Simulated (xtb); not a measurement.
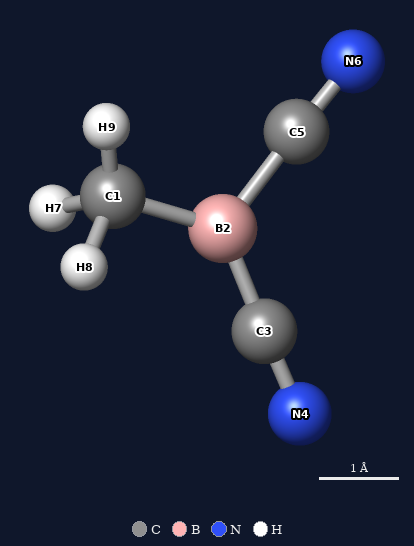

Figure 1. The input geometry (ball-and-stick view, seen at a tilt; atoms are numbered from 1 in the order of the input).

## Geometry relaxation, with input and output: C₃H₃BN₂ (charge −1) (part 1 of 4)

- system: C₃H₃BN₂, charge −1, multiplicity 2
- method: GFN-FF (xtb 6.7.1)

## Input (geom.xyz)
```
9

C     -0.43850700    -0.49379500     1.02453300
B      0.14975800     0.10168900    -0.29077100
C      0.80555300    -0.59032200    -1.33174000
N      1.28321900    -1.11763100    -2.24038700
C      0.02527300     1.69155900    -0.41634000
N     -0.04387200     2.86913200    -0.53079000
H     -1.45989200    -0.93797800     0.76656400
H      0.08286400    -1.51619200     1.17214300
H     -0.40060500     0.07204900     1.88221500
```

## File input.inp
```
$chrg -1
$spin 1
$fix
   atoms: 1,8
$end
```

Launched with:
```bash
xtb geom.xyz --opt lax --input input.inp --gff --parallel 1 | tee geom.out
```

## Log
```
* xtb version 6.7.1
   ID    Z sym.   atoms
    1    6 C      1, 3, 5
    2    5 B      2
    3    7 N      4, 6
    4    1 H      7-9

           -------------------------------------------------
          |                Calculation Setup                |
           -------------------------------------------------

          program call               : xtb geom.xyz --opt lax --input input.inp --gff --parallel 1
          coordinate file            : geom.xyz
          omp threads                :                     1

          ==================== Thresholds ====================
          CN  :   150.00000
          rep :   500.00000
          disp:  2500.00000
          HB1 :   250.00000
          HB2 :   450.00000

          Pauling EN used:
          Z : 1  EN :  2.20
          Z : 5  EN :  2.04
          Z : 6  EN :  2.55
          Z : 7  EN :  3.04
          electric field strengths (au): 0.000

           -------------------------------------------------
          |           Force Field Initialization            |
           -------------------------------------------------

          distances ...
          ----------------------------------------
          generating topology and atomic info file ...
          pair mat ...
          computing topology distances matrix with Floyd-Warshall algo ...
          making topology EEQ charges ...
          #fragments for EEQ constrain: 1
          ----------------------------------------
          generating topology and atomic info file ...
          pair mat ...
          computing topology distances matrix with Floyd-Warshall algo ...
          making topology EEQ charges ...
          #fragments for EEQ constrain: 1
          rings ...
          # BATM   34
          # H in HB   0

  atom   neighbors  erfCN metchar sp-hybrid imet pi  qest     coordinates
    1  C       4    3.47   0.00         3    0    0  -0.019   -0.828658   -0.933137    1.936087
    2  B       3    2.78   0.01         2    0    1  -0.096    0.283002    0.192164   -0.549478
    3  C       2    1.93   0.00         1    0    1   0.047    1.522275   -1.115547   -2.516624
    4  N       1    0.98   0.00         1    0    1  -0.444    2.424932   -2.112016   -4.233718
    5  C       2    1.91   0.00         1    0    1   0.047    0.047759    3.196583   -0.786769
    6  N       1    0.98   0.00         1    0    1  -0.444   -0.082906    5.421874   -1.003048
    7  H       1    0.96   0.01         0    0    0  -0.030   -2.758796   -1.772522    1.448596
    8  H       1    0.96   0.01         0    0    0  -0.030    0.156590   -2.865188    2.215029
    9  H       1    0.98   0.00         0    0    0  -0.030   -0.757034    0.136153    3.556871

          #atoms :   9
          #bonds :   8
          #angl  :   11
          #tors  :   7
          #nmol  :   1
          #optfrag :   1
           -------------------------------------------------
          |                   G F N - F F                   |
          |          A general generic force-field          |
          |                  Version 1.0.3                  |
           -------------------------------------------------
          Number of HB bonds (bound hydrogen)     0
          Number of HB bonds (unbound hydrogen)   0
          Number of XB bonds                      0

 E+G (total)                   0 d,  0 h,  0 min,  0.000 sec
 distance/D3 list               ...        0 min,  0.000 sec (  1.251%)
 non bonded repulsion           ...        0 min,  0.000 sec ( 18.356%)
 dCN                            ...        0 min,  0.000 sec (  3.386%)
 EEQ energy and q               ...        0 min,  0.000 sec (  9.843%)
 D3                             ...        0 min,  0.000 sec ( 16.063%)
 EEQ gradient                   ...        0 min,  0.000 sec (  3.513%)
 bonds                          ...        0 min,  0.000 sec ( 10.478%)
 bend and torsion               ...        0 min,  0.000 sec ( 13.036%)
 bonded ATM                     ...        0 min,  0.000 sec (  7.050%)
 HB/XB (incl list setup)        ...        0 min,  0.000 sec ( 10.781%)

         :::::::::::::::::::::::::::::::::::::::::::::::::::::
         ::                     SUMMARY                     ::
         :::::::::::::::::::::::::::::::::::::::::::::::::::::
         :: total energy              -2.918144663129 Eh    ::
         :: gradient norm              0.145472373458 Eh/a0 ::
         ::.................................................::
         :: bond energy               -1.783793605399 Eh    ::
         :: angle energy               0.004911496273 Eh    ::
         :: torsion energy             0.000320007439 Eh    ::
         :: repulsion energy           0.091674383957 Eh    ::
         :: electrostat energy        -1.229083016131 Eh    ::
         :: dispersion energy         -0.004329469702 Eh    ::
         :: HB energy                  0.000000000000 Eh    ::
         :: XB energy                  0.000000000000 Eh    ::
         :: bonded atm energy          0.002155540435 Eh    ::
         :: external energy            0.000000000000 Eh    ::
         :: add. restraining           0.000000000000 Eh    ::
         :: total charge              -1.000000000000 e     ::
         :::::::::::::::::::::::::::::::::::::::::::::::::::::

      -----------------------------------------------------------
     |                   =====================                   |
     |                        A N C O P T                        |
     |                   =====================                   |
     |               Approximate Normal Coordinate               |
     |                Rational Function Optimizer                |
      -----------------------------------------------------------
      -----------------------------------------------------------
     |                   =====================                   |
     |                        A N C O P T                        |
     |                   =====================                   |
     |               Approximate Normal Coordinate               |
     |                Rational Function Optimizer                |
      -----------------------------------------------------------

          ...................................................
          :                      SETUP                      :
          :.................................................:
          :   optimization level               lax          :
          :   max. optcycles                   200          :
          :   ANC micro-cycles                  20          :
          :   degrees of freedom                18          :
          :.................................................:
          :   RF solver                   davidson          :
          :   write xtbopt.log                true          :
          :   linear?                        false          :
          :   energy convergence         0.2000000E-04 Eh   :
          :   grad. convergence          0.2500000E-02 Eh/α :
          :   maxmium RF displ.          1.0000000          :
          :   Hlow (freq-cutoff)         0.1000000E-01      :
          :   Hmax (freq-cutoff)         5.0000000          :
          :   S6 in model hess.         20.0000000          :
          ...................................................

generating ANC from exact Hessian ...
Using GFN-FF Lindh-Hessian
 Shifting diagonal of input Hessian by    9.8171004610071635E-003
 Lowest  eigenvalues of input Hessian
    0.000000    0.000000    0.000000    0.000000    0.000000    0.000000
    0.010000    0.010019    0.015161    0.027318    0.038780    0.075774
    0.116423    0.134320    0.175061    0.192180    0.260312    0.370969
 Highest eigenvalues
    1.051112    1.230801    1.450634    1.630187    2.460735    2.880744

........................................................................
.............................. CYCLE    1 ..............................
........................................................................
     iter. time                 ...        0 min,  0.000 sec
 * total energy  :    -2.9181447 Eh     change        0.0000000E+00 Eh
   gradient norm :     0.0989185 Eh/α   predicted     0.0000000E+00 (   0.00%)
   displ. norm   :     0.2922336 α      lambda       -0.1788880E-01
   maximum displ.:     0.1830833 α      in ANC's #1, #7, #4, ...

........................................................................
.............................. CYCLE    2 ..............................
........................................................................
     iter. time                 ...        0 min,  0.000 sec
 * total energy  :    -2.9261334 Eh     change       -0.7988722E-02 Eh
   gradient norm :     0.0525159 Eh/α   predicted    -0.9708259E-02 (  21.52%)
   displ. norm   :     0.2575712 α      lambda       -0.8275731E-02
   maximum displ.:     0.1323972 α      in ANC's #7, #1, #6, ...

........................................................................
.............................. CYCLE    3 ..............................
........................................................................
     iter. time                 ...        0 min,  0.000 sec
 * total energy  :    -2.9272779 Eh     change       -0.1144499E-02 Eh
   gradient norm :     0.0149561 Eh/α   predicted    -0.4412383E-02 ( 285.53%)
   displ. norm   :     0.0623690 α      lambda       -0.5944695E-03
   maximum displ.:     0.0415292 α      in ANC's #6, #3, #8, ...

........................................................................
.............................. CYCLE    4 ..............................
........................................................................
     iter. time                 ...        0 min,  0.000 sec
 * total energy  :    -2.9276635 Eh     change       -0.3856078E-03 Eh
   gradient norm :     0.0100162 Eh/α   predicted    -0.2983893E-03 ( -22.62%)
   displ. norm   :     0.2209840 α      lambda       -0.1620807E-02
   maximum displ.:     0.1277675 α      in ANC's #6, #1, #3, ...

........................................................................
.............................. CYCLE    5 ..............................
........................................................................
     iter. time                 ...        0 min,  0.000 sec
 * total energy  :    -2.9279266 Eh     change       -0.2631558E-03 Eh
   gradient norm :     0.0119691 Eh/α   predicted    -0.8499796E-03 ( 222.99%)
   displ. norm   :     0.1084336 α      lambda       -0.3909356E-03
   maximum displ.:     0.0858028 α      in ANC's #1, #7, #2, ...

........................................................................
.............................. CYCLE    6 ..............................
........................................................................
     iter. time                 ...        0 min,  0.000 sec
 * total energy  :    -2.9276933 Eh     change        0.2333975E-03 Eh
   gradient norm :     0.0094039 Eh/α   predicted    -0.1977660E-03 (-184.73%)
   displ. norm   :     0.1666278 α      lambda       -0.5614086E-03
   maximum displ.:     0.1430333 α      in ANC's #1, #2, #7, ...

........................................................................
.............................. CYCLE    7 ..............................
........................................................................
     iter. time                 ...        0 min,  0.000 sec
 * total energy  :    -2.9272568 Eh     change        0.4364386E-03 Eh
   gradient norm :     0.0058470 Eh/α   predicted    -0.2884973E-03 (-166.10%)
   displ. norm   :     0.0403766 α      lambda       -0.1127399E-03
   maximum displ.:     0.0234225 α      in ANC's #6, #1, #8, ...

........................................................................
.............................. CYCLE    8 ..............................
........................................................................
     iter. time                 ...        0 min,  0.000 sec
 * total energy  :    -2.9274437 Eh     change       -0.1868680E-03 Eh
   gradient norm :     0.0051713 Eh/α   predicted    -0.5646054E-04 ( -69.79%)
   displ. norm   :     0.0405220 α      lambda       -0.7101632E-04
   maximum displ.:     0.0244988 α      in ANC's #1, #6, #2, ...

........................................................................
.............................. CYCLE    9 ..............................
........................................................................
     iter. time                 ...        0 min,  0.000 sec
 * total energy  :    -2.9275542 Eh     change       -0.1105440E-03 Eh
   gradient norm :     0.0037405 Eh/α   predicted    -0.3556580E-04 ( -67.83%)
   displ. norm   :     0.0767941 α      lambda       -0.6540908E-04
   maximum displ.:     0.0666042 α      in ANC's #1, #2, #6, ...

........................................................................
.............................. CYCLE   10 ..............................
........................................................................
     iter. time                 ...        0 min,  0.000 sec
 * total energy  :    -2.9274002 Eh     change        0.1540126E-03 Eh
   gradient norm :     0.0038578 Eh/α   predicted    -0.3289894E-04 (-121.36%)
   displ. norm   :     0.2266419 α      lambda       -0.1685846E-03
   maximum displ.:     0.2047505 α      in ANC's #1, #2, #6, ...

........................................................................
.............................. CYCLE   11 ..............................
........................................................................
     iter. time                 ...        0 min,  0.000 sec
 * total energy  :    -2.9264023 Eh     change        0.9979082E-03 Eh
   gradient norm :     0.0086275 Eh/α   predicted    -0.8861941E-04 (-108.88%)
   displ. norm   :     0.1365807 α      lambda       -0.1468510E-03
   maximum displ.:     0.1245861 α      in ANC's #1, #7, #6, ...

........................................................................
.............................. CYCLE   12 ..............................
........................................................................
     iter. time                 ...        0 min,  0.000 sec
 * total energy  :    -2.9256026 Eh     change        0.7997273E-03 Eh
   gradient norm :     0.0093015 Eh/α   predicted    -0.7479354E-04 (-109.35%)
   displ. norm   :     0.2950084 α      lambda       -0.6691860E-03
   maximum displ.:     0.2486162 α      in ANC's #1, #7, #6, ...
```

The xtb run behind this (9 atoms in its input) took 0.03 s (wall time) on one thread of Intel Xeon 6975P-C (Granite Rapids). The host was shared, so the time is rough.
